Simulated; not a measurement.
**Molecular dynamics, with input and output: Cl₂F₂ (part 1 of 2)**

System: Cl₂F₂.
Method: RKS PBE0-D4/6-31G*.

It belongs to a series of runs on one base structure; here: dynamics from the last frame of an earlier run.

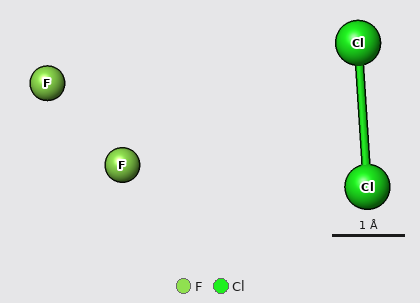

Fig. 1: The structure as given in the input (ball-and-stick view, seen on its broad side). Bond lengths as drawn: Cl–Cl 2.02 Å.

**Input file**
```yaml
crystal:
  periodic: [false, false, false]
  atoms:
    - { symbol: F, position_ang: [-0.365137, 0.167114, -1.619053] }
    - { symbol: F, position_ang: [0.818866, -0.351488, -2.470812] }
    - { symbol: Cl, position_ang: [0.726797, -0.372827, 1.930026] }
    - { symbol: Cl, position_ang: [-1.062725, 0.547586, 1.743188] }
basis:
  gaussian: { orbitals: "6-31G*" }
hamiltonian:
  xc: pbe0
  dispersion: d4
md:
  timestep: 1.0
  n_steps: 166
  ensemble: nvt_langevin
  temperature: 500.0
  initial_velocities: maxwell_boltzmann
  seed: 146931
  friction: 0.05
scf:
  lower_state_search: "off"
```

Machine: 1 thread of Arm Neoverse V1, 24 GiB of memory available, shared host.

Command:
```bash
dft run input.yaml --threads 1 --pin off --max-ram 2048MiB --backend cpu --events-out ev --progress --plain --runs-dir out
```

**The program's output**
```
Engine: dft, aarch64-unknown-linux-gnu
Functional definition: PBE0
  parameter a = 0.25
  parameter kappa = 0.804
  parameter beta = 0.06672455060314922
  exchange = (1 - a)*pbe_x(kappa = kappa, mu = beta*pi^2/3) + a*exact_x
  correlation = pbe_c(beta = beta)
these checks for a lower state are left out or cut short: stability, starts, cluster_reference, orbital_swaps, neighbouring_geometries, increment
650 factors; integrals over basis functions are off by at most 1.5e-4 eV
mean field evaluation 1: about -30457.8293 eV, gradient 1.2e1 eV
mean field evaluation 2: about -30458.0059 eV, gradient 6.0e0 eV
mean field evaluation 4: about -30458.0773 eV, gradient 1.3e0 eV
mean field evaluation 8: about -30458.0923 eV, gradient 2.2e-2 eV
mean field evaluation 16: about -30458.0923 eV, gradient 2.2e-6 eV
mean field -30458.09232479 eV, -1119.3142476995 hartree, gradient 2.2e-6 eV, S^2 0.000000; 0 other end points of the search recorded, 0 dependent functions left out
the calculation of the forces begins
reference -30458.09233906 eV, -1119.3142482240 hartree; 26, 26 occupied and 42, 42 virtual orbitals, 650 factors
md step     0: t =     0.00 fs  T =   375.0 K  F+E_penalty+E_count = -30458.13745815 eV  E_kin = 0.193890 eV  (14 SCF iters)
these checks for a lower state are left out or cut short: stability, starts, cluster_reference, orbital_swaps, neighbouring_geometries, increment
650 factors; integrals over basis functions are off by at most 1.4e-4 eV
mean field -30458.05550672 eV, -1119.3128946603 hartree, gradient 2.1e-6 eV, S^2 0.000000; 0 other end points of the search recorded, 0 dependent functions left out
the calculation of the forces begins
reference -30458.05552098 eV, -1119.3128951845 hartree; 26, 26 occupied and 42, 42 virtual orbitals, 650 factors
md step     1: t =     1.00 fs  T =   222.7 K  F+E_penalty+E_count = -30458.10072928 eV  E_kin = 0.115135 eV  (15 SCF iters)
[... from here on the SCF iterations and repeated set-up lines of each step are left out, up to the last step ...]
md step     2: t =     2.00 fs  T =   251.2 K  F+E_penalty+E_count = -30458.08273539 eV  E_kin = 0.129897 eV  (14 SCF iters)
md step     3: t =     3.00 fs  T =   103.7 K  F+E_penalty+E_count = -30458.07853949 eV  E_kin = 0.053596 eV  (14 SCF iters)
md step     4: t =     4.00 fs  T =   278.1 K  F+E_penalty+E_count = -30458.09254761 eV  E_kin = 0.143771 eV  (14 SCF iters)
md step     5: t =     5.00 fs  T =   260.3 K  F+E_penalty+E_count = -30458.12391623 eV  E_kin = 0.134588 eV  (15 SCF iters)
md step     6: t =     6.00 fs  T =   347.3 K  F+E_penalty+E_count = -30458.16385494 eV  E_kin = 0.179582 eV  (21 SCF iters)
md step     7: t =     7.00 fs  T =   476.0 K  F+E_penalty+E_count = -30458.21715722 eV  E_kin = 0.246125 eV  (21 SCF iters)
md step     8: t =     8.00 fs  T =   630.7 K  F+E_penalty+E_count = -30458.28271940 eV  E_kin = 0.326109 eV  (21 SCF iters)
md step     9: t =     9.00 fs  T =   763.3 K  F+E_penalty+E_count = -30458.35218785 eV  E_kin = 0.394637 eV  (20 SCF iters)
md step    10: t =    10.00 fs  T =   797.5 K  F+E_penalty+E_count = -30458.41882003 eV  E_kin = 0.412324 eV  (20 SCF iters)
md step    11: t =    11.00 fs  T =   770.9 K  F+E_penalty+E_count = -30458.47168777 eV  E_kin = 0.398607 eV  (20 SCF iters)
md step    12: t =    12.00 fs  T =   815.4 K  F+E_penalty+E_count = -30458.50921184 eV  E_kin = 0.421596 eV  (20 SCF iters)
md step    13: t =    13.00 fs  T =  1034.7 K  F+E_penalty+E_count = -30458.52849108 eV  E_kin = 0.534958 eV  (20 SCF iters)
md step    14: t =    14.00 fs  T =   909.0 K  F+E_penalty+E_count = -30458.51799497 eV  E_kin = 0.469992 eV  (20 SCF iters)
md step    15: t =    15.00 fs  T =   977.8 K  F+E_penalty+E_count = -30458.47335361 eV  E_kin = 0.505582 eV  (20 SCF iters)
md step    16: t =    16.00 fs  T =   876.5 K  F+E_penalty+E_count = -30458.39704724 eV  E_kin = 0.453193 eV  (19 SCF iters)
md step    17: t =    17.00 fs  T =   661.6 K  F+E_penalty+E_count = -30458.30810625 eV  E_kin = 0.342090 eV  (19 SCF iters)
md step    18: t =    18.00 fs  T =   607.0 K  F+E_penalty+E_count = -30458.23087906 eV  E_kin = 0.313828 eV  (19 SCF iters)
md step    19: t =    19.00 fs  T =   515.1 K  F+E_penalty+E_count = -30458.17171146 eV  E_kin = 0.266317 eV  (19 SCF iters)
md step    20: t =    20.00 fs  T =   529.6 K  F+E_penalty+E_count = -30458.15289283 eV  E_kin = 0.273831 eV  (13 SCF iters)
md step    21: t =    21.00 fs  T =   473.0 K  F+E_penalty+E_count = -30458.18902055 eV  E_kin = 0.244536 eV  (19 SCF iters)
md step    22: t =    22.00 fs  T =   690.3 K  F+E_penalty+E_count = -30458.27348892 eV  E_kin = 0.356918 eV  (19 SCF iters)
md step    23: t =    23.00 fs  T =   842.0 K  F+E_penalty+E_count = -30458.38098079 eV  E_kin = 0.435347 eV  (18 SCF iters)
md step    24: t =    24.00 fs  T =   963.9 K  F+E_penalty+E_count = -30458.46627858 eV  E_kin = 0.498367 eV  (18 SCF iters)
md step    25: t =    25.00 fs  T =   836.2 K  F+E_penalty+E_count = -30458.51594033 eV  E_kin = 0.432351 eV  (20 SCF iters)
md step    26: t =    26.00 fs  T =   903.5 K  F+E_penalty+E_count = -30458.53698282 eV  E_kin = 0.467145 eV  (20 SCF iters)
md step    27: t =    27.00 fs  T =   872.7 K  F+E_penalty+E_count = -30458.53612766 eV  E_kin = 0.451219 eV  (20 SCF iters)
md step    28: t =    28.00 fs  T =   977.8 K  F+E_penalty+E_count = -30458.51705828 eV  E_kin = 0.505557 eV  (20 SCF iters)
md step    29: t =    29.00 fs  T =   863.9 K  F+E_penalty+E_count = -30458.48439129 eV  E_kin = 0.446673 eV  (20 SCF iters)
md step    30: t =    30.00 fs  T =   689.0 K  F+E_penalty+E_count = -30458.44778289 eV  E_kin = 0.356218 eV  (20 SCF iters)
md step    31: t =    31.00 fs  T =   675.4 K  F+E_penalty+E_count = -30458.41332004 eV  E_kin = 0.349209 eV  (20 SCF iters)
md step    32: t =    32.00 fs  T =   593.0 K  F+E_penalty+E_count = -30458.37888268 eV  E_kin = 0.306587 eV  (20 SCF iters)
md step    33: t =    33.00 fs  T =   348.5 K  F+E_penalty+E_count = -30458.34521523 eV  E_kin = 0.180211 eV  (20 SCF iters)
md step    34: t =    34.00 fs  T =   216.7 K  F+E_penalty+E_count = -30458.32383546 eV  E_kin = 0.112043 eV  (15 SCF iters)
md step    35: t =    35.00 fs  T =   219.2 K  F+E_penalty+E_count = -30458.32054841 eV  E_kin = 0.113353 eV  (14 SCF iters)
md step    36: t =    36.00 fs  T =   286.2 K  F+E_penalty+E_count = -30458.33581994 eV  E_kin = 0.147953 eV  (14 SCF iters)
md step    37: t =    37.00 fs  T =   291.9 K  F+E_penalty+E_count = -30458.36888508 eV  E_kin = 0.150920 eV  (21 SCF iters)
md step    38: t =    38.00 fs  T =   530.2 K  F+E_penalty+E_count = -30458.41455448 eV  E_kin = 0.274125 eV  (21 SCF iters)
md step    39: t =    39.00 fs  T =   545.3 K  F+E_penalty+E_count = -30458.45999398 eV  E_kin = 0.281929 eV  (21 SCF iters)
md step    40: t =    40.00 fs  T =   520.8 K  F+E_penalty+E_count = -30458.49383202 eV  E_kin = 0.269261 eV  (20 SCF iters)
md step    41: t =    41.00 fs  T =   526.3 K  F+E_penalty+E_count = -30458.51490401 eV  E_kin = 0.272121 eV  (20 SCF iters)
md step    42: t =    42.00 fs  T =   528.0 K  F+E_penalty+E_count = -30458.52354028 eV  E_kin = 0.273018 eV  (20 SCF iters)
md step    43: t =    43.00 fs  T =   526.4 K  F+E_penalty+E_count = -30458.52257157 eV  E_kin = 0.272152 eV  (20 SCF iters)
md step    44: t =    44.00 fs  T =   440.6 K  F+E_penalty+E_count = -30458.51394860 eV  E_kin = 0.227807 eV  (19 SCF iters)
md step    45: t =    45.00 fs  T =   472.9 K  F+E_penalty+E_count = -30458.49955588 eV  E_kin = 0.244488 eV  (19 SCF iters)
md step    46: t =    46.00 fs  T =   566.4 K  F+E_penalty+E_count = -30458.47995640 eV  E_kin = 0.292876 eV  (19 SCF iters)
md step    47: t =    47.00 fs  T =   546.2 K  F+E_penalty+E_count = -30458.45558275 eV  E_kin = 0.282383 eV  (19 SCF iters)
md step    48: t =    48.00 fs  T =   373.1 K  F+E_penalty+E_count = -30458.43897025 eV  E_kin = 0.192899 eV  (19 SCF iters)
md step    49: t =    49.00 fs  T =   315.4 K  F+E_penalty+E_count = -30458.43867857 eV  E_kin = 0.163063 eV  (12 SCF iters)
md step    50: t =    50.00 fs  T =   340.1 K  F+E_penalty+E_count = -30458.44742250 eV  E_kin = 0.175835 eV  (13 SCF iters)
md step    51: t =    51.00 fs  T =   450.6 K  F+E_penalty+E_count = -30458.46183628 eV  E_kin = 0.232963 eV  (19 SCF iters)
md step    52: t =    52.00 fs  T =   476.9 K  F+E_penalty+E_count = -30458.47929281 eV  E_kin = 0.246558 eV  (19 SCF iters)
md step    53: t =    53.00 fs  T =   616.0 K  F+E_penalty+E_count = -30458.49733184 eV  E_kin = 0.318509 eV  (20 SCF iters)
md step    54: t =    54.00 fs  T =   823.2 K  F+E_penalty+E_count = -30458.51599668 eV  E_kin = 0.425636 eV  (20 SCF iters)
md step    55: t =    55.00 fs  T =   838.2 K  F+E_penalty+E_count = -30458.53149046 eV  E_kin = 0.433390 eV  (20 SCF iters)
md step    56: t =    56.00 fs  T =   825.4 K  F+E_penalty+E_count = -30458.53638611 eV  E_kin = 0.426740 eV  (20 SCF iters)
md step    57: t =    57.00 fs  T =   903.8 K  F+E_penalty+E_count = -30458.52929188 eV  E_kin = 0.467316 eV  (20 SCF iters)
md step    58: t =    58.00 fs  T =   981.9 K  F+E_penalty+E_count = -30458.51205159 eV  E_kin = 0.507676 eV  (20 SCF iters)
md step    59: t =    59.00 fs  T =   872.6 K  F+E_penalty+E_count = -30458.48730961 eV  E_kin = 0.451151 eV  (20 SCF iters)
md step    60: t =    60.00 fs  T =   738.7 K  F+E_penalty+E_count = -30458.46088853 eV  E_kin = 0.381921 eV  (20 SCF iters)
md step    61: t =    61.00 fs  T =   575.3 K  F+E_penalty+E_count = -30458.43887920 eV  E_kin = 0.297447 eV  (20 SCF iters)
md step    62: t =    62.00 fs  T =   613.2 K  F+E_penalty+E_count = -30458.42743584 eV  E_kin = 0.317065 eV  (14 SCF iters)
md step    63: t =    63.00 fs  T =   642.6 K  F+E_penalty+E_count = -30458.42408048 eV  E_kin = 0.332266 eV  (14 SCF iters)
md step    64: t =    64.00 fs  T =   529.6 K  F+E_penalty+E_count = -30458.42764664 eV  E_kin = 0.273850 eV  (14 SCF iters)
md step    65: t =    65.00 fs  T =   765.2 K  F+E_penalty+E_count = -30458.43823773 eV  E_kin = 0.395622 eV  (14 SCF iters)
md step    66: t =    66.00 fs  T =   583.5 K  F+E_penalty+E_count = -30458.45259210 eV  E_kin = 0.301718 eV  (14 SCF iters)
md step    67: t =    67.00 fs  T =   527.8 K  F+E_penalty+E_count = -30458.46698263 eV  E_kin = 0.272900 eV  (14 SCF iters)
md step    68: t =    68.00 fs  T =   502.0 K  F+E_penalty+E_count = -30458.48011344 eV  E_kin = 0.259542 eV  (14 SCF iters)
md step    69: t =    69.00 fs  T =   673.2 K  F+E_penalty+E_count = -30458.49315156 eV  E_kin = 0.348074 eV  (14 SCF iters)
md step    70: t =    70.00 fs  T =   809.0 K  F+E_penalty+E_count = -30458.50435112 eV  E_kin = 0.418272 eV  (14 SCF iters)
md step    71: t =    71.00 fs  T =   644.5 K  F+E_penalty+E_count = -30458.51518945 eV  E_kin = 0.333246 eV  (20 SCF iters)
md step    72: t =    72.00 fs  T =   659.5 K  F+E_penalty+E_count = -30458.52374372 eV  E_kin = 0.341000 eV  (20 SCF iters)
md step    73: t =    73.00 fs  T =   651.6 K  F+E_penalty+E_count = -30458.52880931 eV  E_kin = 0.336901 eV  (19 SCF iters)
md step    74: t =    74.00 fs  T =   564.1 K  F+E_penalty+E_count = -30458.53197775 eV  E_kin = 0.291661 eV  (14 SCF iters)
md step    75: t =    75.00 fs  T =   516.4 K  F+E_penalty+E_count = -30458.53377795 eV  E_kin = 0.266983 eV  (14 SCF iters)
md step    76: t =    76.00 fs  T =   477.5 K  F+E_penalty+E_count = -30458.53451666 eV  E_kin = 0.246865 eV  (14 SCF iters)
md step    77: t =    77.00 fs  T =   384.7 K  F+E_penalty+E_count = -30458.53457464 eV  E_kin = 0.198905 eV  (13 SCF iters)
md step    78: t =    78.00 fs  T =   413.9 K  F+E_penalty+E_count = -30458.53486248 eV  E_kin = 0.214021 eV  (13 SCF iters)
md step    79: t =    79.00 fs  T =   323.7 K  F+E_penalty+E_count = -30458.53499107 eV  E_kin = 0.167366 eV  (13 SCF iters)
md step    80: t =    80.00 fs  T =   323.4 K  F+E_penalty+E_count = -30458.53413970 eV  E_kin = 0.167210 eV  (14 SCF iters)
md step    81: t =    81.00 fs  T =   412.2 K  F+E_penalty+E_count = -30458.53214832 eV  E_kin = 0.213108 eV  (14 SCF iters)
md step    82: t =    82.00 fs  T =   349.7 K  F+E_penalty+E_count = -30458.52868853 eV  E_kin = 0.180815 eV  (14 SCF iters)
md step    83: t =    83.00 fs  T =   339.4 K  F+E_penalty+E_count = -30458.52450114 eV  E_kin = 0.175500 eV  (14 SCF iters)
md step    84: t =    84.00 fs  T =   296.6 K  F+E_penalty+E_count = -30458.52211197 eV  E_kin = 0.153332 eV  (13 SCF iters)
md step    85: t =    85.00 fs  T =   392.3 K  F+E_penalty+E_count = -30458.52111180 eV  E_kin = 0.202830 eV  (13 SCF iters)
md step    86: t =    86.00 fs  T =   488.2 K  F+E_penalty+E_count = -30458.52052867 eV  E_kin = 0.252427 eV  (13 SCF iters)
md step    87: t =    87.00 fs  T =   549.8 K  F+E_penalty+E_count = -30458.52156170 eV  E_kin = 0.284291 eV  (14 SCF iters)
md step    88: t =    88.00 fs  T =   692.5 K  F+E_penalty+E_count = -30458.52496685 eV  E_kin = 0.358073 eV  (14 SCF iters)
md step    89: t =    89.00 fs  T =   417.1 K  F+E_penalty+E_count = -30458.52831151 eV  E_kin = 0.215641 eV  (14 SCF iters)
md step    90: t =    90.00 fs  T =   534.3 K  F+E_penalty+E_count = -30458.53081924 eV  E_kin = 0.276253 eV  (14 SCF iters)
md step    91: t =    91.00 fs  T =   499.6 K  F+E_penalty+E_count = -30458.53228758 eV  E_kin = 0.258338 eV  (13 SCF iters)
md step    92: t =    92.00 fs  T =   578.5 K  F+E_penalty+E_count = -30458.53238971 eV  E_kin = 0.299133 eV  (14 SCF iters)
md step    93: t =    93.00 fs  T =   548.9 K  F+E_penalty+E_count = -30458.53135681 eV  E_kin = 0.283815 eV  (14 SCF iters)
md step    94: t =    94.00 fs  T =   573.9 K  F+E_penalty+E_count = -30458.52963623 eV  E_kin = 0.296748 eV  (14 SCF iters)
md step    95: t =    95.00 fs  T =   580.8 K  F+E_penalty+E_count = -30458.52753770 eV  E_kin = 0.300315 eV  (14 SCF iters)
md step    96: t =    96.00 fs  T =   636.2 K  F+E_penalty+E_count = -30458.52448478 eV  E_kin = 0.328927 eV  (14 SCF iters)
md step    97: t =    97.00 fs  T =   604.6 K  F+E_penalty+E_count = -30458.52170079 eV  E_kin = 0.312589 eV  (13 SCF iters)
md step    98: t =    98.00 fs  T =   798.5 K  F+E_penalty+E_count = -30458.52088732 eV  E_kin = 0.412836 eV  (13 SCF iters)
md step    99: t =    99.00 fs  T =   737.4 K  F+E_penalty+E_count = -30458.52100968 eV  E_kin = 0.381278 eV  (13 SCF iters)
md step   100: t =   100.00 fs  T =   519.4 K  F+E_penalty+E_count = -30458.52117935 eV  E_kin = 0.268534 eV  (13 SCF iters)
md step   101: t =   101.00 fs  T =   536.6 K  F+E_penalty+E_count = -30458.52091849 eV  E_kin = 0.277451 eV  (13 SCF iters)
md step   102: t =   102.00 fs  T =   454.5 K  F+E_penalty+E_count = -30458.52124311 eV  E_kin = 0.234986 eV  (13 SCF iters)
md step   103: t =   103.00 fs  T =   308.7 K  F+E_penalty+E_count = -30458.52213089 eV  E_kin = 0.159626 eV  (14 SCF iters)
md step   104: t =   104.00 fs  T =   424.2 K  F+E_penalty+E_count = -30458.52337546 eV  E_kin = 0.219334 eV  (13 SCF iters)
md step   105: t =   105.00 fs  T =   460.8 K  F+E_penalty+E_count = -30458.52591841 eV  E_kin = 0.238233 eV  (14 SCF iters)
md step   106: t =   106.00 fs  T =   485.5 K  F+E_penalty+E_count = -30458.52784549 eV  E_kin = 0.251007 eV  (14 SCF iters)
md step   107: t =   107.00 fs  T =   476.6 K  F+E_penalty+E_count = -30458.52828654 eV  E_kin = 0.246447 eV  (14 SCF iters)
md step   108: t =   108.00 fs  T =   532.1 K  F+E_penalty+E_count = -30458.52728618 eV  E_kin = 0.275142 eV  (14 SCF iters)
md step   109: t =   109.00 fs  T =   391.7 K  F+E_penalty+E_count = -30458.52424522 eV  E_kin = 0.202500 eV  (20 SCF iters)
md step   110: t =   110.00 fs  T =   385.0 K  F+E_penalty+E_count = -30458.51760753 eV  E_kin = 0.199054 eV  (20 SCF iters)
md step   111: t =   111.00 fs  T =   567.7 K  F+E_penalty+E_count = -30458.50508368 eV  E_kin = 0.293518 eV  (19 SCF iters)
md step   112: t =   112.00 fs  T =   520.2 K  F+E_penalty+E_count = -30458.48506874 eV  E_kin = 0.268990 eV  (19 SCF iters)
md step   113: t =   113.00 fs  T =   531.3 K  F+E_penalty+E_count = -30458.46440586 eV  E_kin = 0.274722 eV  (19 SCF iters)
md step   114: t =   114.00 fs  T =   375.9 K  F+E_penalty+E_count = -30458.45649272 eV  E_kin = 0.194356 eV  (13 SCF iters)
md step   115: t =   115.00 fs  T =   483.4 K  F+E_penalty+E_count = -30458.46306005 eV  E_kin = 0.249954 eV  (14 SCF iters)
md step   116: t =   116.00 fs  T =   481.4 K  F+E_penalty+E_count = -30458.47562420 eV  E_kin = 0.248917 eV  (19 SCF iters)
md step   117: t =   117.00 fs  T =   441.5 K  F+E_penalty+E_count = -30458.48867865 eV  E_kin = 0.228270 eV  (20 SCF iters)
md step   118: t =   118.00 fs  T =   441.8 K  F+E_penalty+E_count = -30458.50081406 eV  E_kin = 0.228439 eV  (20 SCF iters)
md step   119: t =   119.00 fs  T =   420.0 K  F+E_penalty+E_count = -30458.51059333 eV  E_kin = 0.217156 eV  (20 SCF iters)
md step   120: t =   120.00 fs  T =   398.0 K  F+E_penalty+E_count = -30458.51733661 eV  E_kin = 0.205778 eV  (20 SCF iters)
md step   121: t =   121.00 fs  T =   482.8 K  F+E_penalty+E_count = -30458.51969823 eV  E_kin = 0.249645 eV  (20 SCF iters)
md step   122: t =   122.00 fs  T =   452.0 K  F+E_penalty+E_count = -30458.51590722 eV  E_kin = 0.233704 eV  (20 SCF iters)
md step   123: t =   123.00 fs  T =   433.0 K  F+E_penalty+E_count = -30458.50999567 eV  E_kin = 0.223887 eV  (21 SCF iters)
md step   124: t =   124.00 fs  T =   427.1 K  F+E_penalty+E_count = -30458.50715497 eV  E_kin = 0.220823 eV  (14 SCF iters)
md step   125: t =   125.00 fs  T =   427.7 K  F+E_penalty+E_count = -30458.50626914 eV  E_kin = 0.221148 eV  (14 SCF iters)
md step   126: t =   126.00 fs  T =   377.0 K  F+E_penalty+E_count = -30458.50297154 eV  E_kin = 0.194940 eV  (14 SCF iters)
md step   127: t =   127.00 fs  T =   386.2 K  F+E_penalty+E_count = -30458.49793036 eV  E_kin = 0.199693 eV  (15 SCF iters)
md step   128: t =   128.00 fs  T =   348.4 K  F+E_penalty+E_count = -30458.49681552 eV  E_kin = 0.180147 eV  (14 SCF iters)
md step   129: t =   129.00 fs  T =   377.7 K  F+E_penalty+E_count = -30458.49841262 eV  E_kin = 0.195291 eV  (14 SCF iters)
md step   130: t =   130.00 fs  T =   331.4 K  F+E_penalty+E_count = -30458.50045436 eV  E_kin = 0.171354 eV  (14 SCF iters)
```

Run time: the PBE0-D4/6-31G* dynamics run behind this (4 atoms in its input) needed 3.2 min on one thread of Arm Neoverse V1. The machine was shared, and the program was a development build.
